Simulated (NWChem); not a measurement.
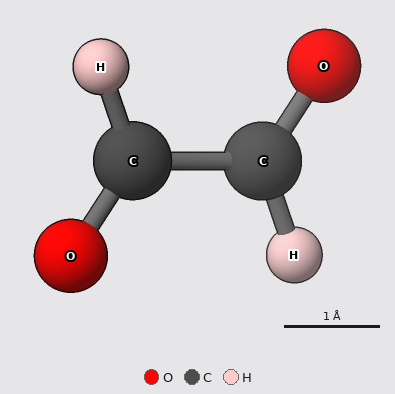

Fig. 1: The structure as given in the input (ball-and-stick view, seen at a tilt). Bond lengths as drawn: C–C 1.52 Å, C–H 1.11 Å and C–O 1.20 Å.

Energy and gradient calculation of C₂H₂O₂

- system: C₂H₂O₂
- method: HF/3-21G, RHF (NWChem 7.3.0)

The geometry comes from this level: PBE0-D4/def2-TZVP.

The input
```python
from ase import Atoms
from ase.calculators.nwchem import NWChem

atoms = Atoms('OCCOHH', positions=[
    [1.138970, -0.294510, -1.255700],
    [0.523200, 0.330160, -0.440590],
    [-0.523400, -0.330110, 0.440390],
    [-1.136970, 0.293940, 1.257630],
    [0.661710, 1.415330, -0.264310],
    [-0.663500, -1.414820, 0.262570],
])

calc = NWChem(
    label='c2h2o2',
    theory='scf',
    memory='2200 mb',
    basis='3-21G',
    basispar='spherical bse',
    scf={'nopen': '0', 'rhf': None, 'thresh': '1e-08', 'maxiter': '80', 'print': 'low'},
)
atoms.calc = calc

forces = atoms.get_forces()
print("Total energy (eV):", round(atoms.get_potential_energy(), 6))
print("forces (eV/A):")
for s, f in zip(atoms.symbols, forces):
    print(f"{s:2s} {f[0]:10.5f} {f[1]:10.5f} {f[2]:10.5f}")
```

File c2h2o2.nwi
```
title "c2h2o2"

permanent_dir c2h2o2

scratch_dir c2h2o2

start c2h2o2

geometry units angstrom nocenter noautosym noautoz
  O  1.1389700000000000e+00 -2.9450999999999999e-01 -1.2557000000000000e+00
  C  5.2320000000000000e-01 3.3016000000000001e-01 -4.4058999999999998e-01
  C  -5.2339999999999998e-01 -3.3011000000000001e-01 4.4039000000000000e-01
  O  -1.1369700000000000e+00 2.9393999999999998e-01 1.2576300000000000e+00
  H  6.6171000000000002e-01 1.4153300000000000e+00 -2.6430999999999999e-01
  H  -6.6349999999999998e-01 -1.4148200000000000e+00 2.6257000000000003e-01
end

memory 2200 mb

basis spherical bse noprint
   * library 3-21G
end

scf
  nopen 0
  rhf
  thresh 1e-08
  maxiter 80
  print low
end

task scf gradient
```

Run on 1 thread of Intel Xeon (Granite Rapids), 12 GiB of memory available, shared host.

Launched with:
```bash
export ASE_NWCHEM_COMMAND="nwchem PREFIX.nwi > PREFIX.nwo"
python run.py
```

The program's output
```
Total energy (eV): -6130.880718
forces (eV/A):
O     0.34566   -0.40983   -0.47771
C    -0.35198    0.97692    0.64992
C     0.35193   -0.97671   -0.65018
O    -0.34710    0.41025    0.47648
H    -0.21001   -0.84677   -0.03245
H     0.21150    0.84620    0.03394
```

Summary

```tsv
quantity	value
outcome	converged
total energy	−225.305713 hartree
basis functions	40
largest force	1.225 eV/Å
wall time	1.4 s
peak memory	0.1 GiB
```
